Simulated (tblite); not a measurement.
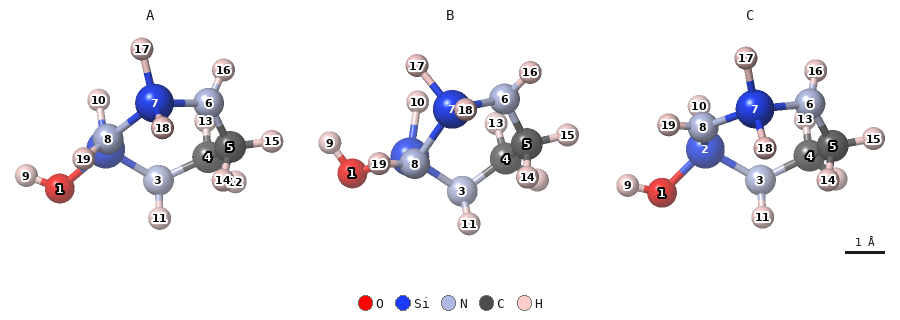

3 geometries from one relaxation of C₂H₁₁N₃OSi₂, in shuffled order. The picture is a ball-and-stick view, seen from a free direction.

These are results of GFN2-xTB geometry optimisation, gas phase (tblite 0.8.0), not measurements. 

### Put them in the order of the run, from the start to the converged end.

B, A, C. They are steps 0, 31, 135, at +1.359 eV, +0.084 eV relative to the last. Over 135 geometry steps the energy falls by 1.359 eV. The largest move after the best rigid fit is that of H17, 1.19 Å. By element the largest moves are H 1.19 Å, N 1.05 Å, O 0.60 Å, Si 0.31 Å, C 0.21 Å. Among the contacts that change: Si2–N3 1.781 → 1.711 Å, Si7–N8 1.804 → 1.735 Å, O1–Si2 1.690 → 1.630 Å, N6–Si7 1.774 → 1.717 Å. Among the angles between lasting bonds that change: Si2–N8–Si7 103.7° → 126.0°, Si2–N3–C4 109.2° → 123.1°, O1–Si2–N3 114.7° → 102.8°. Groups turn about O1–Si2 by about 35°.

Time and hardware: the GFN2-xTB geometry optimisation behind this (19 atoms in its input) took 1.9 s of wall time on one thread of Arm Neoverse N1, with a peak memory of 0.18 GiB. The host was shared with other jobs.
